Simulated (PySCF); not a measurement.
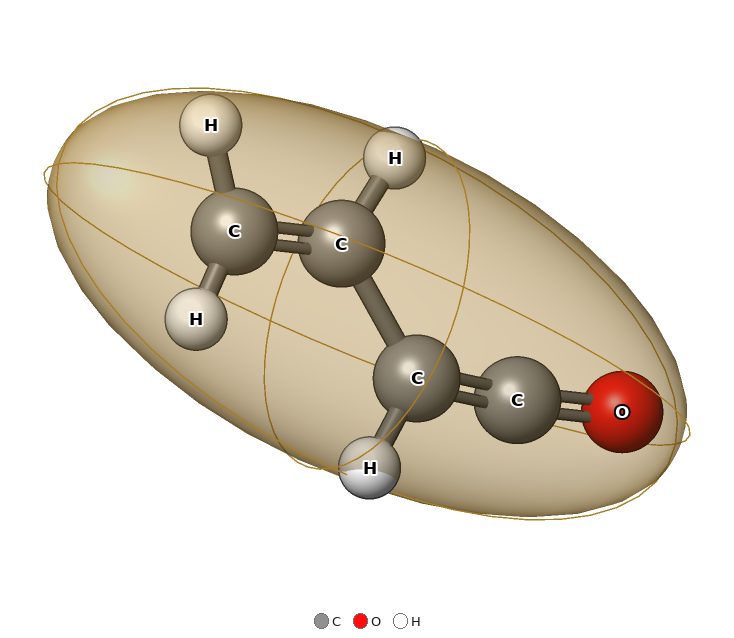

The ellipsoid shows the static dipole polarisability: its half-axes are proportional to the principal values. Geometry: a frame of a GFN2-xTB molecular-dynamics simulation, not a minimum. Level of theory: PBE0/def2-SVPD (PySCF 2.14.0).

> Give the principal values, the mean and the anisotropy.

Principal values 33.7, 38.8, 90.6 bohr³; mean 54.4 bohr³ (8.06 Å³); anisotropy 54.5 bohr³, so the longest axis is 2.69 times the shortest.

The TDDFT PBE0/def2-SVPD run behind this (9 atoms in its input) took 7.8 s of wall time on one thread of Arm Neoverse V2, with a peak memory of 0.57 GiB. The host was shared with other jobs, which can slow a run.
